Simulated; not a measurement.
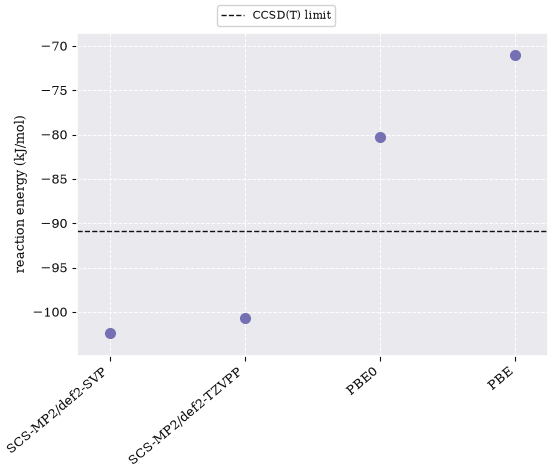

Electronic reaction energy of Si₂HCl₂F₃ (F[Si](F)(F)[SiH](Cl)Cl) + NH₃ (N) → SiNH₃Cl₂ (N[SiH](Cl)Cl) + SiHF₃ (F[SiH](F)F) (SMILES in brackets) at several levels (functionals in def2-TZVPP unless a basis is named), isolated molecules at PBE0-D4 triple-zeta geometries, minima by their frequencies, no zero-point or thermal terms. The line is frozen-core CCSD(T) at the basis limit (MP2 extrapolated from triple and quadruple zeta, plus CCSD(T) less MP2 in a smaller set). The distance of SCS-MP2/def2-SVP and SCS-MP2/def2-TZVPP to the limit includes basis error.

> What do zero-point energy and temperature add?

Zero-point change −1.7 kJ/mol; at 298.15 K and 1 bar the CCSD(T) limit plus thermal terms gives an enthalpy of reaction of −97.3 and a free energy of −96.6 kJ/mol (harmonic PBE0-D4 modes, ideal gas).

> What range do the values span, the line included?

From −102.4 kJ/mol (SCS-MP2/def2-SVP) to −71.0 kJ/mol (PBE).
